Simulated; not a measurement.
Molecular dynamics of BSiNH$_{6}$F$_{2}$ (part 1 of 3)

- system: BSiNH$_{6}$F$_{2}$
- method: RKS PBE0-D4/def2-SVP

It belongs to a series of runs on one base structure; here: dynamics from the highest image of the converged band. Figures and captions count atoms from 1; the log counts them from 0 in places.

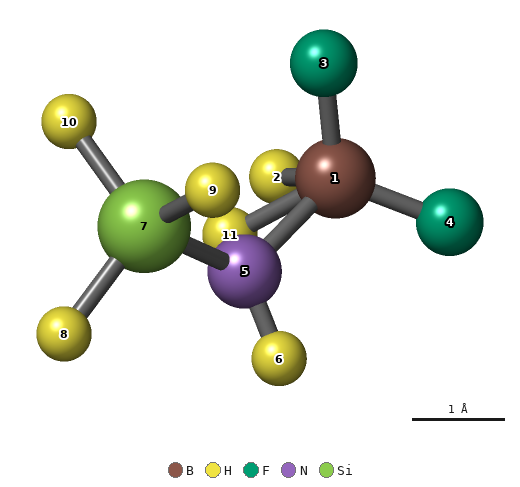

Figure 1. The structure as given in the input (ball-and-stick view, seen at a tilt; atoms are numbered from 1 in the order of the input). Bond lengths as drawn: B–F 1.35 Å, B–H 1.42 to 1.44 Å, B–N 1.56 Å, H–N 1.02 Å, H–Si 1.49 Å and N–Si 1.77 Å.

### Summary

| quantity | value |
| --- | --- |
| outcome | finished |
| mean temperature over the second half | 1215 K |
| trajectory | 200 steps, 100 fs |
| ensemble | nve |
| temperature in the input | 100.0 K |
| time step | 0.5 fs |
| potential energy (last step) | −15559.8942 eV |
| mean-field energy (last step) | −15559.7522 eV |
| largest force (length of the vector) (last step) | 1.522 eV/Å |
| hardware | 2 threads of Arm Neoverse V2, 24 GiB of memory available, shared host |
| wall time | 7.4 min (CPU time 14 min) |
| peak memory | 0.22 GiB |

### Notes

So short a trajectory is not equilibrated.

### Input
```yaml
crystal:
  periodic: [false, false, false]
  atoms:
    - { symbol: B, position_ang: [-0.026437, -0.259132, 0.29076] }
    - { symbol: H, position_ang: [-1.212283, 0.089161, 0.991657] }
    - { symbol: F, position_ang: [0.950296, 0.532533, 0.788298] }
    - { symbol: F, position_ang: [-0.316578, -0.160011, -1.021428] }
    - { symbol: "N", position_ang: [0.049359, -1.721055, 0.831892] }
    - { symbol: H, position_ang: [-0.30053, -2.404082, 0.16159] }
    - { symbol: Si, position_ang: [1.350567, -2.235359, 1.922704] }
    - { symbol: H, position_ang: [1.052496, -3.638991, 2.329667] }
    - { symbol: H, position_ang: [2.685893, -2.190018, 1.26236] }
    - { symbol: H, position_ang: [1.330289, -1.337785, 3.108213] }
    - { symbol: H, position_ang: [-0.937573, -0.890261, 1.211291] }
basis:
  gaussian: { orbitals: def2-SVP }
hamiltonian:
  xc: pbe0
  dispersion: d4
md:
  timestep: 0.5
  n_steps: 200
  ensemble: nve
  temperature: 100.0
  initial_velocities: maxwell_boltzmann
  seed: 2522
```

Launched with:
```bash
dft run input.yaml --threads 2 --pin off --max-ram 3072MiB --backend cpu --events-out ev --progress --plain --runs-dir out
```

### What the program printed
```
Engine: dft, aarch64-unknown-linux-gnu
Functional definition: PBE0
  parameter a = 0.25
  parameter kappa = 0.804
  parameter beta = 0.06672455060314922
  exchange = (1 - a)*pbe_x(kappa = kappa, mu = beta*pi^2/3) + a*exact_x
  correlation = pbe_c(beta = beta)
1104 factors; integrals over basis functions are off by at most 3.6e-4 eV
mean field evaluation 1: about -15553.5922 eV, gradient 5.1e1 eV
mean field evaluation 2: about -15549.0480 eV, gradient 6.9e1 eV
mean field evaluation 4: about -15558.2746 eV, gradient 3.1e0 eV
mean field evaluation 8: about -15558.3383 eV, gradient 6.7e-2 eV
mean field evaluation 16: about -15558.3383 eV, gradient 6.8e-5 eV
mean field -15558.33834459 eV, -571.7583883432 hartree, gradient 6.8e-5 eV, S^2 0.000000; 0 other end points of the search recorded, 0 dependent functions left out
the calculation of the forces begins
reference -15558.33837140 eV, -571.7583893284 hartree; 25, 25 occupied and 79, 79 virtual orbitals, 1104 factors
md step     0: t =     0.00 fs  T =   100.0 K  F+E_penalty+E_count = -15558.50947655 eV  E_kin = 0.116334 eV  conserved = -15558.39314255 eV  (25 SCF iters)
these checks for a lower state are left out or cut short: starts, cluster_reference, orbital_swaps, neighbouring_geometries, increment
1104 factors; integrals over basis functions are off by at most 3.6e-4 eV
mean field -15558.33621999 eV, -571.7583102656 hartree, gradient 1.5e-5 eV, S^2 0.000000; 0 other end points of the search recorded, 0 dependent functions left out
the calculation of the forces begins
reference -15558.33624680 eV, -571.7583112509 hartree; 25, 25 occupied and 79, 79 virtual orbitals, 1104 factors
md step     1: t =     0.50 fs  T =    98.2 K  F+E_penalty+E_count = -15558.50739923 eV  E_kin = 0.114277 eV  conserved = -15558.39312183 eV  (23 SCF iters)
[... from here on the SCF iterations and repeated set-up lines of each step are left out, up to the last step ...]
md step     2: t =     1.00 fs  T =    93.4 K  F+E_penalty+E_count = -15558.50169727 eV  E_kin = 0.108639 eV  conserved = -15558.39305831 eV  (23 SCF iters)
md step     3: t =     1.50 fs  T =    86.3 K  F+E_penalty+E_count = -15558.49338379 eV  E_kin = 0.100417 eV  conserved = -15558.39296694 eV  (23 SCF iters)
md step     4: t =     2.00 fs  T =    78.3 K  F+E_penalty+E_count = -15558.48390799 eV  E_kin = 0.091039 eV  conserved = -15558.39286932 eV  (23 SCF iters)
md step     5: t =     2.50 fs  T =    70.5 K  F+E_penalty+E_count = -15558.47482130 eV  E_kin = 0.082035 eV  conserved = -15558.39278583 eV  (23 SCF iters)
md step     6: t =     3.00 fs  T =    64.2 K  F+E_penalty+E_count = -15558.46744345 eV  E_kin = 0.074710 eV  conserved = -15558.39273362 eV  (23 SCF iters)
md step     7: t =     3.50 fs  T =    60.1 K  F+E_penalty+E_count = -15558.46260137 eV  E_kin = 0.069881 eV  conserved = -15558.39272018 eV  (23 SCF iters)
md step     8: t =     4.00 fs  T =    58.3 K  F+E_penalty+E_count = -15558.46051323 eV  E_kin = 0.067771 eV  conserved = -15558.39274246 eV  (23 SCF iters)
md step     9: t =     4.50 fs  T =    58.5 K  F+E_penalty+E_count = -15558.46083761 eV  E_kin = 0.068049 eV  conserved = -15558.39278834 eV  (23 SCF iters)
md step    10: t =     5.00 fs  T =    60.2 K  F+E_penalty+E_count = -15558.46286083 eV  E_kin = 0.070019 eV  conserved = -15558.39284174 eV  (23 SCF iters)
md step    11: t =     5.50 fs  T =    62.6 K  F+E_penalty+E_count = -15558.46574542 eV  E_kin = 0.072857 eV  conserved = -15558.39288862 eV  (23 SCF iters)
md step    12: t =     6.00 fs  T =    65.2 K  F+E_penalty+E_count = -15558.46874511 eV  E_kin = 0.075823 eV  conserved = -15558.39292188 eV  (23 SCF iters)
md step    13: t =     6.50 fs  T =    67.4 K  F+E_penalty+E_count = -15558.47131639 eV  E_kin = 0.078375 eV  conserved = -15558.39294096 eV  (24 SCF iters)
md step    14: t =     7.00 fs  T =    68.9 K  F+E_penalty+E_count = -15558.47312605 eV  E_kin = 0.080176 eV  conserved = -15558.39295019 eV  (24 SCF iters)
md step    15: t =     7.50 fs  T =    69.7 K  F+E_penalty+E_count = -15558.47400602 eV  E_kin = 0.081056 eV  conserved = -15558.39294971 eV  (24 SCF iters)
md step    16: t =     8.00 fs  T =    69.6 K  F+E_penalty+E_count = -15558.47394832 eV  E_kin = 0.081012 eV  conserved = -15558.39293598 eV  (24 SCF iters)
md step    17: t =     8.50 fs  T =    69.0 K  F+E_penalty+E_count = -15558.47316801 eV  E_kin = 0.080267 eV  conserved = -15558.39290102 eV  (24 SCF iters)
md step    18: t =     9.00 fs  T =    68.2 K  F+E_penalty+E_count = -15558.47221480 eV  E_kin = 0.079374 eV  conserved = -15558.39284034 eV  (25 SCF iters)
md step    19: t =     9.50 fs  T =    68.2 K  F+E_penalty+E_count = -15558.47204538 eV  E_kin = 0.079289 eV  conserved = -15558.39275621 eV  (24 SCF iters)
md step    20: t =    10.00 fs  T =    69.9 K  F+E_penalty+E_count = -15558.47398955 eV  E_kin = 0.081331 eV  conserved = -15558.39265891 eV  (26 SCF iters)
md step    21: t =    10.50 fs  T =    74.8 K  F+E_penalty+E_count = -15558.47958629 eV  E_kin = 0.087020 eV  conserved = -15558.39256583 eV  (31 SCF iters)
md step    22: t =    11.00 fs  T =    84.1 K  F+E_penalty+E_count = -15558.49031893 eV  E_kin = 0.097823 eV  conserved = -15558.39249570 eV  (31 SCF iters)
md step    23: t =    11.50 fs  T =    98.7 K  F+E_penalty+E_count = -15558.50732657 eV  E_kin = 0.114863 eV  conserved = -15558.39246331 eV  (31 SCF iters)
md step    24: t =    12.00 fs  T =   119.2 K  F+E_penalty+E_count = -15558.53117969 eV  E_kin = 0.138706 eV  conserved = -15558.39247405 eV  (31 SCF iters)
md step    25: t =    12.50 fs  T =   145.5 K  F+E_penalty+E_count = -15558.56180178 eV  E_kin = 0.169280 eV  conserved = -15558.39252143 eV  (32 SCF iters)
md step    26: t =    13.00 fs  T =   177.0 K  F+E_penalty+E_count = -15558.59855314 eV  E_kin = 0.205953 eV  conserved = -15558.39260039 eV  (31 SCF iters)
md step    27: t =    13.50 fs  T =   212.8 K  F+E_penalty+E_count = -15558.64032225 eV  E_kin = 0.247586 eV  conserved = -15558.39273616 eV  (30 SCF iters, 3 dispersion substeps)
md step    28: t =    14.00 fs  T =   251.5 K  F+E_penalty+E_count = -15558.68547143 eV  E_kin = 0.292575 eV  conserved = -15558.39289657 eV  (30 SCF iters, 3 dispersion substeps)
md step    29: t =    14.50 fs  T =   291.4 K  F+E_penalty+E_count = -15558.73198322 eV  E_kin = 0.338940 eV  conserved = -15558.39304330 eV  (30 SCF iters, 3 dispersion substeps)
md step    30: t =    15.00 fs  T =   331.0 K  F+E_penalty+E_count = -15558.77816352 eV  E_kin = 0.385048 eV  conserved = -15558.39311599 eV  (31 SCF iters, 3 dispersion substeps)
md step    31: t =    15.50 fs  T =   370.1 K  F+E_penalty+E_count = -15558.82365876 eV  E_kin = 0.430605 eV  conserved = -15558.39305327 eV  (30 SCF iters, 3 dispersion substeps)
md step    32: t =    16.00 fs  T =   410.4 K  F+E_penalty+E_count = -15558.87027300 eV  E_kin = 0.477424 eV  conserved = -15558.39284864 eV  (30 SCF iters, 3 dispersion substeps)
md step    33: t =    16.50 fs  T =   454.9 K  F+E_penalty+E_count = -15558.92184101 eV  E_kin = 0.529234 eV  conserved = -15558.39260721 eV  (30 SCF iters, 3 dispersion substeps)
md step    34: t =    17.00 fs  T =   507.1 K  F+E_penalty+E_count = -15558.98247579 eV  E_kin = 0.589959 eV  conserved = -15558.39251724 eV  (30 SCF iters, 3 dispersion substeps)
md step    35: t =    17.50 fs  T =   568.2 K  F+E_penalty+E_count = -15559.05372653 eV  E_kin = 0.661024 eV  conserved = -15558.39270240 eV  (30 SCF iters, 3 dispersion substeps)
md step    36: t =    18.00 fs  T =   635.9 K  F+E_penalty+E_count = -15559.13280859 eV  E_kin = 0.739723 eV  conserved = -15558.39308514 eV  (30 SCF iters, 3 dispersion substeps)
md step    37: t =    18.50 fs  T =   705.2 K  F+E_penalty+E_count = -15559.21378068 eV  E_kin = 0.820337 eV  conserved = -15558.39344321 eV  (30 SCF iters, 3 dispersion substeps)
md step    38: t =    19.00 fs  T =   771.3 K  F+E_penalty+E_count = -15559.29089431 eV  E_kin = 0.897295 eV  conserved = -15558.39359918 eV  (26 SCF iters, 3 dispersion substeps)
md step    39: t =    19.50 fs  T =   832.0 K  F+E_penalty+E_count = -15559.36139998 eV  E_kin = 0.967865 eV  conserved = -15558.39353507 eV  (30 SCF iters, 3 dispersion substeps)
md step    40: t =    20.00 fs  T =   887.6 K  F+E_penalty+E_count = -15559.42598677 eV  E_kin = 1.032629 eV  conserved = -15558.39335746 eV  (30 SCF iters, 3 dispersion substeps)
md step    41: t =    20.50 fs  T =   940.4 K  F+E_penalty+E_count = -15559.48720598 eV  E_kin = 1.094003 eV  conserved = -15558.39320285 eV  (30 SCF iters, 3 dispersion substeps)
md step    42: t =    21.00 fs  T =   992.1 K  F+E_penalty+E_count = -15559.54735146 eV  E_kin = 1.154180 eV  conserved = -15558.39317144 eV  (29 SCF iters, 3 dispersion substeps)
md step    43: t =    21.50 fs  T =  1043.2 K  F+E_penalty+E_count = -15559.60691939 eV  E_kin = 1.213610 eV  conserved = -15558.39330900 eV  (30 SCF iters, 3 dispersion substeps)
md step    44: t =    22.00 fs  T =  1091.9 K  F+E_penalty+E_count = -15559.66390057 eV  E_kin = 1.270302 eV  conserved = -15558.39359816 eV  (30 SCF iters, 3 dispersion substeps)
md step    45: t =    22.50 fs  T =  1134.7 K  F+E_penalty+E_count = -15559.71400205 eV  E_kin = 1.320063 eV  conserved = -15558.39393867 eV  (30 SCF iters, 3 dispersion substeps)
md step    46: t =    23.00 fs  T =  1167.4 K  F+E_penalty+E_count = -15559.75223351 eV  E_kin = 1.358092 eV  conserved = -15558.39414164 eV  (30 SCF iters, 3 dispersion substeps)
md step    47: t =    23.50 fs  T =  1187.8 K  F+E_penalty+E_count = -15559.77586215 eV  E_kin = 1.381852 eV  conserved = -15558.39400993 eV  (30 SCF iters, 3 dispersion substeps)
md step    48: t =    24.00 fs  T =  1198.1 K  F+E_penalty+E_count = -15559.78729466 eV  E_kin = 1.393773 eV  conserved = -15558.39352120 eV  (30 SCF iters, 3 dispersion substeps)
md step    49: t =    24.50 fs  T =  1204.5 K  F+E_penalty+E_count = -15559.79417858 eV  E_kin = 1.401224 eV  conserved = -15558.39295417 eV  (30 SCF iters, 3 dispersion substeps)
md step    50: t =    25.00 fs  T =  1214.1 K  F+E_penalty+E_count = -15559.80508635 eV  E_kin = 1.412363 eV  conserved = -15558.39272380 eV  (30 SCF iters, 3 dispersion substeps)
md step    51: t =    25.50 fs  T =  1229.7 K  F+E_penalty+E_count = -15559.82346848 eV  E_kin = 1.430504 eV  conserved = -15558.39296450 eV  (30 SCF iters, 3 dispersion substeps)
md step    52: t =    26.00 fs  T =  1248.4 K  F+E_penalty+E_count = -15559.84572270 eV  E_kin = 1.452330 eV  conserved = -15558.39339268 eV  (30 SCF iters, 3 dispersion substeps)
md step    53: t =    26.50 fs  T =  1265.0 K  F+E_penalty+E_count = -15559.86529088 eV  E_kin = 1.471656 eV  conserved = -15558.39363535 eV  (30 SCF iters, 3 dispersion substeps)
md step    54: t =    27.00 fs  T =  1276.2 K  F+E_penalty+E_count = -15559.87821650 eV  E_kin = 1.484652 eV  conserved = -15558.39356488 eV  (30 SCF iters, 3 dispersion substeps)
md step    55: t =    27.50 fs  T =  1282.5 K  F+E_penalty+E_count = -15559.88527324 eV  E_kin = 1.491971 eV  conserved = -15558.39330273 eV  (30 SCF iters, 3 dispersion substeps)
md step    56: t =    28.00 fs  T =  1287.0 K  F+E_penalty+E_count = -15559.89030159 eV  E_kin = 1.497257 eV  conserved = -15558.39304450 eV  (26 SCF iters, 3 dispersion substeps)
md step    57: t =    28.50 fs  T =  1293.1 K  F+E_penalty+E_count = -15559.89720657 eV  E_kin = 1.504274 eV  conserved = -15558.39293259 eV  (29 SCF iters, 3 dispersion substeps)
md step    58: t =    29.00 fs  T =  1302.0 K  F+E_penalty+E_count = -15559.90767441 eV  E_kin = 1.514649 eV  conserved = -15558.39302578 eV  (30 SCF iters, 3 dispersion substeps)
md step    59: t =    29.50 fs  T =  1312.5 K  F+E_penalty+E_count = -15559.92020718 eV  E_kin = 1.526894 eV  conserved = -15558.39331291 eV  (30 SCF iters, 3 dispersion substeps)
md step    60: t =    30.00 fs  T =  1320.9 K  F+E_penalty+E_count = -15559.93032240 eV  E_kin = 1.536623 eV  conserved = -15558.39369908 eV  (30 SCF iters, 3 dispersion substeps)
md step    61: t =    30.50 fs  T =  1322.1 K  F+E_penalty+E_count = -15559.93207243 eV  E_kin = 1.538074 eV  conserved = -15558.39399822 eV  (30 SCF iters, 3 dispersion substeps)
md step    62: t =    31.00 fs  T =  1312.6 K  F+E_penalty+E_count = -15559.92096571 eV  E_kin = 1.526968 eV  conserved = -15558.39399807 eV  (30 SCF iters, 3 dispersion substeps)
md step    63: t =    31.50 fs  T =  1292.4 K  F+E_penalty+E_count = -15559.89716778 eV  E_kin = 1.503545 eV  conserved = -15558.39362315 eV  (29 SCF iters, 3 dispersion substeps)
md step    64: t =    32.00 fs  T =  1266.5 K  F+E_penalty+E_count = -15559.86648349 eV  E_kin = 1.473403 eV  conserved = -15558.39308026 eV  (29 SCF iters, 3 dispersion substeps)
md step    65: t =    32.50 fs  T =  1241.5 K  F+E_penalty+E_count = -15559.83707637 eV  E_kin = 1.444303 eV  conserved = -15558.39277381 eV  (29 SCF iters, 3 dispersion substeps)
md step    66: t =    33.00 fs  T =  1221.1 K  F+E_penalty+E_count = -15559.81351234 eV  E_kin = 1.420593 eV  conserved = -15558.39291925 eV  (29 SCF iters, 3 dispersion substeps)
md step    67: t =    33.50 fs  T =  1203.7 K  F+E_penalty+E_count = -15559.79365736 eV  E_kin = 1.400349 eV  conserved = -15558.39330808 eV  (29 SCF iters, 3 dispersion substeps)
md step    68: t =    34.00 fs  T =  1184.6 K  F+E_penalty+E_count = -15559.77167105 eV  E_kin = 1.378113 eV  conserved = -15558.39355756 eV  (29 SCF iters, 3 dispersion substeps)
md step    69: t =    34.50 fs  T =  1160.6 K  F+E_penalty+E_count = -15559.74362507 eV  E_kin = 1.350136 eV  conserved = -15558.39348909 eV  (29 SCF iters, 3 dispersion substeps)
md step    70: t =    35.00 fs  T =  1132.2 K  F+E_penalty+E_count = -15559.71035231 eV  E_kin = 1.317161 eV  conserved = -15558.39319174 eV  (29 SCF iters, 3 dispersion substeps)
md step    71: t =    35.50 fs  T =  1103.2 K  F+E_penalty+E_count = -15559.67628954 eV  E_kin = 1.283430 eV  conserved = -15558.39285905 eV  (30 SCF iters, 3 dispersion substeps)
md step    72: t =    36.00 fs  T =  1077.8 K  F+E_penalty+E_count = -15559.64654199 eV  E_kin = 1.253897 eV  conserved = -15558.39264543 eV  (30 SCF iters, 3 dispersion substeps)
md step    73: t =    36.50 fs  T =  1058.8 K  F+E_penalty+E_count = -15559.62442118 eV  E_kin = 1.231798 eV  conserved = -15558.39262291 eV  (30 SCF iters, 3 dispersion substeps)
md step    74: t =    37.00 fs  T =  1046.5 K  F+E_penalty+E_count = -15559.61026724 eV  E_kin = 1.217476 eV  conserved = -15558.39279089 eV  (27 SCF iters, 3 dispersion substeps)
md step    75: t =    37.50 fs  T =  1038.7 K  F+E_penalty+E_count = -15559.60145120 eV  E_kin = 1.208373 eV  conserved = -15558.39307850 eV  (30 SCF iters, 3 dispersion substeps)
md step    76: t =    38.00 fs  T =  1031.7 K  F+E_penalty+E_count = -15559.59353211 eV  E_kin = 1.200197 eV  conserved = -15558.39333493 eV  (30 SCF iters, 3 dispersion substeps)
md step    77: t =    38.50 fs  T =  1022.3 K  F+E_penalty+E_count = -15559.58267761 eV  E_kin = 1.189312 eV  conserved = -15558.39336531 eV  (30 SCF iters, 3 dispersion substeps)
md step    78: t =    39.00 fs  T =  1010.5 K  F+E_penalty+E_count = -15559.56864303 eV  E_kin = 1.175581 eV  conserved = -15558.39306195 eV  (23 SCF iters, 3 dispersion substeps)
md step    79: t =    39.50 fs  T =  1000.2 K  F+E_penalty+E_count = -15559.55620409 eV  E_kin = 1.163626 eV  conserved = -15558.39257781 eV  (24 SCF iters, 3 dispersion substeps)
md step    80: t =    40.00 fs  T =   997.4 K  F+E_penalty+E_count = -15559.55266095 eV  E_kin = 1.160360 eV  conserved = -15558.39230107 eV  (23 SCF iters, 3 dispersion substeps)
md step    81: t =    40.50 fs  T =  1005.4 K  F+E_penalty+E_count = -15559.56209066 eV  E_kin = 1.169589 eV  conserved = -15558.39250178 eV  (24 SCF iters, 3 dispersion substeps)
md step    82: t =    41.00 fs  T =  1021.6 K  F+E_penalty+E_count = -15559.58148332 eV  E_kin = 1.188462 eV  conserved = -15558.39302104 eV  (30 SCF iters, 3 dispersion substeps)
md step    83: t =    41.50 fs  T =  1039.7 K  F+E_penalty+E_count = -15559.60302472 eV  E_kin = 1.209576 eV  conserved = -15558.39344889 eV  (30 SCF iters, 3 dispersion substeps)
md step    84: t =    42.00 fs  T =  1054.3 K  F+E_penalty+E_count = -15559.62008856 eV  E_kin = 1.226555 eV  conserved = -15558.39353377 eV  (30 SCF iters, 3 dispersion substeps)
md step    85: t =    42.50 fs  T =  1064.0 K  F+E_penalty+E_count = -15559.63114474 eV  E_kin = 1.237823 eV  conserved = -15558.39332160 eV  (30 SCF iters, 3 dispersion substeps)
md step    86: t =    43.00 fs  T =  1071.3 K  F+E_penalty+E_count = -15559.63928172 eV  E_kin = 1.246266 eV  conserved = -15558.39301564 eV  (30 SCF iters, 3 dispersion substeps)
md step    87: t =    43.50 fs  T =  1080.0 K  F+E_penalty+E_count = -15559.64917882 eV  E_kin = 1.256372 eV  conserved = -15558.39280634 eV  (30 SCF iters, 3 dispersion substeps)
md step    88: t =    44.00 fs  T =  1092.8 K  F+E_penalty+E_count = -15559.66410404 eV  E_kin = 1.271308 eV  conserved = -15558.39279592 eV  (30 SCF iters, 3 dispersion substeps)
md step    89: t =    44.50 fs  T =  1109.9 K  F+E_penalty+E_count = -15559.68423932 eV  E_kin = 1.291245 eV  conserved = -15558.39299394 eV  (30 SCF iters, 3 dispersion substeps)
md step    90: t =    45.00 fs  T =  1128.8 K  F+E_penalty+E_count = -15559.70651223 eV  E_kin = 1.313190 eV  conserved = -15558.39332234 eV  (29 SCF iters, 3 dispersion substeps)
md step    91: t =    45.50 fs  T =  1145.2 K  F+E_penalty+E_count = -15559.72585288 eV  E_kin = 1.332232 eV  conserved = -15558.39362066 eV  (29 SCF iters, 3 dispersion substeps)
md step    92: t =    46.00 fs  T =  1155.4 K  F+E_penalty+E_count = -15559.73777423 eV  E_kin = 1.344094 eV  conserved = -15558.39368066 eV  (29 SCF iters, 3 dispersion substeps)
md step    93: t =    46.50 fs  T =  1158.9 K  F+E_penalty+E_count = -15559.74158167 eV  E_kin = 1.348214 eV  conserved = -15558.39336786 eV  (26 SCF iters, 3 dispersion substeps)
md step    94: t =    47.00 fs  T =  1160.0 K  F+E_penalty+E_count = -15559.74224630 eV  E_kin = 1.349446 eV  conserved = -15558.39280021 eV  (29 SCF iters, 3 dispersion substeps)
md step    95: t =    47.50 fs  T =  1165.7 K  F+E_penalty+E_count = -15559.74841551 eV  E_kin = 1.356048 eV  conserved = -15558.39236782 eV  (30 SCF iters, 3 dispersion substeps)
md step    96: t =    48.00 fs  T =  1181.2 K  F+E_penalty+E_count = -15559.76656037 eV  E_kin = 1.374140 eV  conserved = -15558.39242024 eV  (30 SCF iters, 3 dispersion substeps)
md step    97: t =    48.50 fs  T =  1206.0 K  F+E_penalty+E_count = -15559.79592591 eV  E_kin = 1.403031 eV  conserved = -15558.39289500 eV  (30 SCF iters, 3 dispersion substeps)
md step    98: t =    49.00 fs  T =  1234.4 K  F+E_penalty+E_count = -15559.82940844 eV  E_kin = 1.436009 eV  conserved = -15558.39339961 eV  (29 SCF iters, 3 dispersion substeps)
md step    99: t =    49.50 fs  T =  1259.9 K  F+E_penalty+E_count = -15559.85925574 eV  E_kin = 1.465635 eV  conserved = -15558.39362025 eV  (29 SCF iters, 3 dispersion substeps)
```
